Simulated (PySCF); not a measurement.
**One shape, several levels: doublet [BeH2]+**

We compute a comparison of 4 runs (NEVPT2(3,3)/def2-SVP, UCISD/def2-SVP, ROCCSD(T)/def2-SVP, UCCSD(T)/def2-SVP) of doublet [BeH2]+. Input form: a Python script.

The results are computed with PySCF 2.14.0.

7 further runs of the same task are left out: 7 set aside as unsound or not needed.

## (1) The system as given

The species is [BeH2]+ (3 atoms), meant as a doublet with charge +1. As SMILES of the parent species, `[H][Be][H]`. The shape comes from GFN2-xTB, which is rough for such elements, and wasn't checked as a minimum. That shape belongs to the parent species and isn't relaxed for this state.

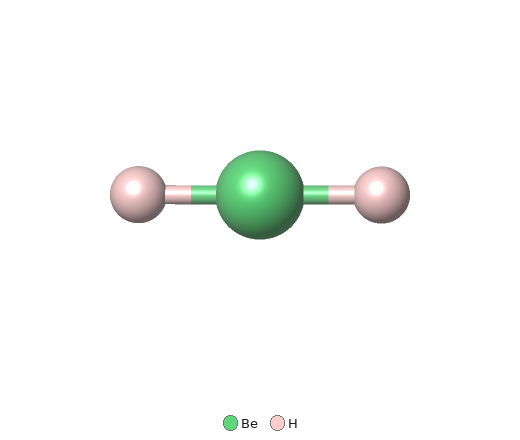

The structure, seen from a chosen angle (beryllium green, hydrogen pink).

## (2) A single-point energy at NEVPT2(3,3)/def2-SVP (run 1)

The input, mol.xyz:

```xyz
3

Be    -0.000840    -0.000480    -0.000030
H     -0.018180    -0.022770     1.279120
H      0.019030     0.023250    -1.279100
```

The input, job.py:

```python
import numpy
from pyscf import gto, scf, mp, mcscf, mrpt

mol = gto.Mole()
mol.atom = 'mol.xyz'
mol.basis = 'def2-svp'
mol.verbose = 3
mol.max_memory = 1860
mol.spin = 1
mol.charge = 1
mol.build()

mf = scf.ROHF(mol)
mf.conv_tol = 1e-10
mf.kernel()
if not mf.converged:
    mf = mf.newton().run(mf.mo_coeff, mf.mo_occ)

pt = mp.MP2(scf.addons.convert_to_uhf(mf)).run()
noons, natorbs = mcscf.addons.make_natural_orbitals(pt)
print('natural occupations', numpy.round(noons[:40], 4))
cas = mcscf.CASSCF(mf, 3, 3)
cas.fix_spin_(ss=0.75)
cas.natorb = True
cas.kernel(natorbs)
e_pt2 = mrpt.NEVPT(cas).kernel()
etot = cas.e_tot + e_pt2
print(f'total energy: {etot:.8f} hartree')
```

The run is started by

```sh
OMP_NUM_THREADS=1 python job.py
```

Output:

```text
converged SCF energy = -15.3133849537993
E(UMP2) = -15.3474539383703  E_corr = -0.0340689845709768
E(SCS-UMP2) = -15.353864015831  E_corr = -0.0404790620317683
natural occupations [1.9998e+00 1.9756e+00 9.9750e-01 1.1300e-02 3.4000e-03 3.4000e-03
 3.1000e-03 1.7000e-03 1.3000e-03 9.0000e-04 9.0000e-04 3.0000e-04
 3.0000e-04 1.0000e-04 1.0000e-04 1.0000e-04 0.0000e+00 0.0000e+00
 0.0000e+00]
CASSCF energy = -15.3439951764368
CASCI E = -15.3439951764368  E(CI) = -3.60021288352200  S^2 = 0.7500000
Sr    (-1)',   E = -0.00464283415890
Si    (+1)',   E = -0.00000089920518
Sijrs (0)  ,   E = -0.00027606081134
Sijr  (+1) ,   E = -0.00006680330745
Srsi  (-1) ,   E = -0.00042088246427
Srs   (-2) ,   E = -0.01055907237672
Sij   (+2) ,   E = -0.00001130741326
Sir   (0)' ,   E = -0.00019902036053
Nevpt2 Energy = -0.016176880097647
total energy: -15.36017206 hartree
```

Run time: 0.93 s. Hardware: 1 thread of Arm Neoverse V1, shared host; peak memory 0.12 GiB.

## (3) A single-point energy at UCISD/def2-SVP (run 2)

The input, run.py:

```python
from pyscf import gto, scf, ci

system = gto.Mole()
system.atom = '''
Be      -0.000840      -0.000480      -0.000030
H       -0.018180      -0.022770       1.279120
H        0.019030       0.023250      -1.279100
'''
system.max_memory = 1860
system.spin = 1
system.basis = 'def2-svp'
system.charge = 1
system.verbose = 3
system.build()

mf = scf.UHF(system)
mf.conv_tol = 1e-10
mf.kernel()
if not mf.converged:
    mf = mf.newton().run(mf.mo_coeff, mf.mo_occ)

cisd = ci.CISD(mf)
cisd.kernel()
etot = cisd.e_tot
print('E(%s) = %.9f' % ('CISD', etot))
```

The run is started by

```sh
OMP_NUM_THREADS=1 python run.py
```

Output:

```text
converged SCF energy = -15.3269574696905  <S^2> = 0.81255808  2S+1 = 2.0616092
E(UCISD) = -15.36763352480032  E_corr = -0.04067605510978663
E(CISD) = -15.367633525
```

It took 0.79 s on 1 thread of Arm Neoverse V1, shared host; peak memory 0.11 GiB.

Run 3 isn't shown in full; the table further down has it.

## (4) A single-point energy at UCCSD(T)/def2-SVP (run 4)

The input, input.xyz:

```xyz
3
BeH2
Be    -0.000840    -0.000480    -0.000030
H     -0.018180    -0.022770     1.279120
H      0.019030     0.023250    -1.279100
```

The input, input.py:

```python
from pyscf import gto, cc

molecule = gto.M(
    atom='input.xyz',
    max_memory=1860,
    basis='def2-svp',
    verbose=3,
    spin=1,
    charge=1,
)

calc0 = molecule.UHF()
calc0.conv_tol = 1e-10
calc0.kernel()
if not calc0.converged:
    calc0 = calc0.newton().run(calc0.mo_coeff, calc0.mo_occ)

mycc = cc.CCSD(calc0)
mycc.kernel()
e_t = mycc.ccsd_t()
energy = mycc.e_tot + e_t
print('E(%s) = %.9f' % ('CCSD(T)', energy))
```

The run is started by

```sh
OMP_NUM_THREADS=1 python input.py
```

Output:

```text
converged SCF energy = -15.3269574696905  <S^2> = 0.81255808  2S+1 = 2.0616092
E(UCCSD) = -15.36762231730303  E_corr = -0.04066484761249714
UCCSD(T) correction = -0.000212865137979466
E(CCSD(T)) = -15.367835182
```

Run time: 0.99 s. Hardware: 1 thread of Arm Neoverse V1, shared host; peak memory 0.12 GiB.

## (5) Overview of the runs

```
run                 level      active selection  frozen core orbitals  energy (Eh)  wall time
  1  NEVPT2(3,3)/def2-SVP  mp2 natural orbitals                     –   -15.360172     0.93 s
  2        UCISD/def2-SVP                     –                     0   -15.367634     0.79 s
  3    ROCCSD(T)/def2-SVP                     –                     0   -15.367798        1 s
  4     UCCSD(T)/def2-SVP                     –                     0   -15.367835     0.99 s
```

## (6) Results

| quantity | value |
| --- | --- |
| run 4: total energy | -15.36784 Eh |
| run 4: HOMO energy (Hartree–Fock orbitals) (highest over α and β) | -19.19 eV |
| run 4: LUMO energy (Hartree–Fock orbitals) (lowest over α and β) | -10.80 eV |
| run 4: correlation energy | -40.9 mEh |
| run 4: (T) correction | -0.21 mEh |
| run 4: ⟨S²⟩ of the reference determinant | 0.813 |
| run 4: T1 diagnostic | 0.023 |

All runs together took 3.7 s, the longest 1 s.
